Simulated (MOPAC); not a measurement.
# Si2H4O3F2 (SMILES O[SiH](O)O[SiH](F)F) at AM1

What is the vertical ionisation energy of Si2H4O3F2 at AM1? 

Program for the calculation: MOPAC 23.2.5.

### 1 The molecule

The species is Si2H4O3F2 (11 atoms), meant as a singlet with charge 0. SMILES: `O[SiH](O)O[SiH](F)F`. Geometry: optimised at AM1. This is one conformer, not always the lowest.

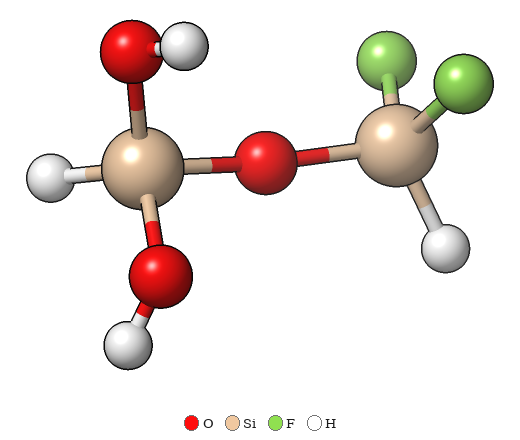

The structure, seen from a chosen angle (oxygen red, silicon light orange, fluorine green, hydrogen white).

### 2 Vibrational wavenumbers at AM1

Contents of run.mop:

```
FORCE THERMO(298,398,100) AM1 AUX(PRECISION=9) THREADS=1
job F2H4O3Si2

O     -1.784201 +1    -1.218883 +1    -0.755129 +1
Si    -1.340439 +1     0.197067 +1     0.161307 +1
O     -1.360919 +1    -0.327176 +1     1.814707 +1
O      0.280780 +1     0.459835 +1    -0.287939 +1
Si     1.962412 +1     0.503814 +1    -0.541572 +1
F      2.598628 +1    -0.652679 +1     0.376688 +1
F      2.453403 +1     1.913106 +1     0.056636 +1
H     -2.318613 +1    -1.109211 +1    -1.528768 +1
H     -2.164694 +1     1.356510 +1    -0.030704 +1
H     -0.947174 +1    -1.164243 +1     1.985985 +1
H      2.291385 +1     0.354434 +1    -1.933878 +1
```

Command:

```bash
$ mopac run.mop
```

run.out:

```text
MOPAC v23.2.5
AM1 CALCULATION RESULTS
[...]
           Empirical Formula: H4 O3 Si2 F2  =    11 atoms
      MOLECULAR POINT GROUP   :   C1
[...]
 DIPOLE           X         Y         Z       TOTAL
 POINT-CHG.    -0.977    -2.367    -0.955     2.733
 HYBRID        -0.366    -0.027     0.270     0.456
 SUM           -1.342    -2.393    -0.685     2.828
          GRADIENT NORM =   0.01785
[...]
          ZERO POINT ENERGY      34.854 KCAL/MOL
[...]
 FREQUENCY            16.24         Si 2 -- O  3         +34.0% (999.0%)      0.5%
[...]
 FREQUENCY            58.50         O  1 -- Si 2         +32.5% (421.9%)      0.0%
[...]
 FREQUENCY          2275.90         Si 5 -- H 11         +99.0% ( 99.9%)    100.0%
[...]
 FREQUENCY          2288.86         Si 2 -- H  9         +99.1% ( 99.9%)    100.0%
[...]
 FREQUENCY          3590.22         O  3 -- H 10         +99.5% ( 99.9%)     99.9%
[...]
 FREQUENCY          3617.89         O  1 -- H  8         +99.5% ( 99.9%)     99.9%
[...]
   TEMP. (K)   PARTITION FUNCTION   H.O.F.    ENTHALPY  HEAT CAPACITY ENTROPY
                                   KCAL/MOL   CAL/MOLE    CAL/K/MOL  CAL/K/MOL
 298.00  VIB.     0.1017D+05                  4779.2492    27.0648    34.3747
         ROT.     0.5741D+06                   888.2803     2.9808    29.3321
         INT.     0.5840D+10                  5667.5295    30.0457    63.7068
         TRA.     0.1709D+28                  1480.4672     4.9680    40.8479
         TOT.                     -430.102    7147.9967    35.0137   104.5547
 298.00  VIB.     0.1017D+05                  4779.2492    27.0648    34.3747
         ROT.     0.5741D+06                   888.2803     2.9808    29.3321
[...]
           FORCE CONSTANT IN CARTESIAN COORDINATES (Millidynes/A)
    ATOM   CHEMICAL       X               Y               Z
   NUMBER   SYMBOL  FORCE CONSTANT  FORCE CONSTANT  FORCE CONSTANT
      1       O        6.170075        3.981106        2.221131
      2      Si        6.372071        6.721347        6.630935
      3       O        2.538888        6.766647        3.214387
      4       O        1.049690        1.436907        8.648024
      5      Si       10.677298        9.210049        8.099803
      6       F        0.569179        6.395330        2.689613
      7       F        8.881494        0.524199        0.258884
      8       H        2.266962        3.634769        1.935918
      9       H        0.781781        0.933979        1.832726
     10       H        1.899652        3.012331        2.886626
[...]
 * JOB ENDED NORMALLY *
[...]
```

Wall time 0.18 s (1 thread of Arm Neoverse V2, shared host).

### 3 The doublet cation: a single-point energy at AM1

Contents of job.mop:

```
AM1 DISP UHF CHARGE=1 1SCF THREADS=1 AUX(PRECISION=6)
F2H4O3Si2, AM1

O     -1.784201 1    -1.218883 1    -0.755129 1
Si    -1.340439 1     0.197067 1     0.161307 1
O     -1.360919 1    -0.327176 1     1.814707 1
O      0.280780 1     0.459835 1    -0.287939 1
Si     1.962412 1     0.503814 1    -0.541572 1
F      2.598628 1    -0.652679 1     0.376688 1
F      2.453403 1     1.913106 1     0.056636 1
H     -2.318613 1    -1.109211 1    -1.528768 1
H     -2.164694 1     1.356510 1    -0.030704 1
H     -0.947174 1    -1.164243 1     1.985985 1
H      2.291385 1     0.354434 1    -1.933878 1
```

Command:

```bash
$ mopac job.mop
```

job.out, cut to the lines that bear on the results:

```text
MOPAC v23.2.5
AM1 CALCULATION RESULTS
[...]
           Empirical Formula: H4 O3 Si2 F2  =    11 atoms
      MOLECULAR POINT GROUP   :   C1
[...]
     SCF FIELD WAS ACHIEVED
[...]
                              SUM =       -170.91004 KCAL/MOL = FINAL HEAT OF FORMATION
          TOTAL ENERGY            =      -2151.70464 EV
          ELECTRONIC ENERGY       =      -6169.33333 EV
          CORE-CORE REPULSION     =       4017.62869 EV
          COSMO AREA              =        155.88 SQUARE ANGSTROMS
          COSMO VOLUME            =        151.84 CUBIC ANGSTROMS
          IONIZATION POTENTIAL    =         16.368875 EV
          ALPHA SOMO LUMO (EV)    =        -16.922 -5.599
          BETA  SOMO LUMO (EV)    =        -16.369-10.606
          NO. OF ALPHA ELECTRONS  =         22
          NO. OF BETA  ELECTRONS  =         21
          MOLECULAR WEIGHT        =        146.1976         POINT GROUP:  C1
[...]
                             CARTESIAN COORDINATES
   1    O       -1.784201000    -1.218883000    -0.755129000
[...]
              NET ATOMIC CHARGES AND DIPOLE CONTRIBUTIONS
  ATOM NO.   TYPE          CHARGE      No. of ELECS.   s-Pop       p-Pop
    1          O          -0.583463        6.5835     1.85287     4.73060
    2         Si           1.534840        2.4652     0.78833     1.67683
    3          O          -0.553151        6.5532     1.85251     4.70064
    4          O          -0.626699        6.6267     1.84402     4.78267
    5         Si           1.782813        2.2172     0.71685     1.50034
    6          F          -0.418045        7.4180     1.88152     5.53652
    7          F          -0.401434        7.4014     1.88248     5.51896
    8          H           0.273107        0.7269     0.72689
    9          H          -0.175170        1.1752     1.17517
   10          H           0.266592        0.7334     0.73341
   11          H          -0.099389        1.0994     1.09939
 DIPOLE           X         Y         Z       TOTAL
 POINT-CHG.    -0.900     1.190    -4.941     5.161
 HYBRID         0.271    -0.431    -0.200     0.547
 SUM           -0.628     0.759    -5.141     5.235
[...]
                    (S**2)  =    0.783121
[...]
 * JOB ENDED NORMALLY *
[...]
```

Wall time 0.1 s (1 thread of Arm Neoverse V2, shared host).

### 4 Summary of results

At AM1:

| quantity | value |
| --- | --- |
| run 2, AM1: heat of formation | -430.1 kcal/mol |
| run 2, AM1: lowest harmonic wavenumber | 16 cm⁻¹ |
| run 2, AM1: highest harmonic wavenumber | 3618 cm⁻¹ |
| run 2, AM1: zero-point energy | 145.8 kJ/mol |
| doublet cation: total energy | -79.07369 Eh |
| doublet cation: HOMO energy (α spin) | -16.92 eV |
| doublet cation: heat of formation | -170.9 kcal/mol |
| doublet cation: ⟨S²⟩ | 0.783 |
| vertical ionisation energy (to the doublet cation) | 11.240 eV |

**Reading.** Removing an electron at fixed nuclei costs 11.24 eV (1084 kJ/mol). All 27 modes are real, though the softest (16 cm⁻¹) is within numerical noise.
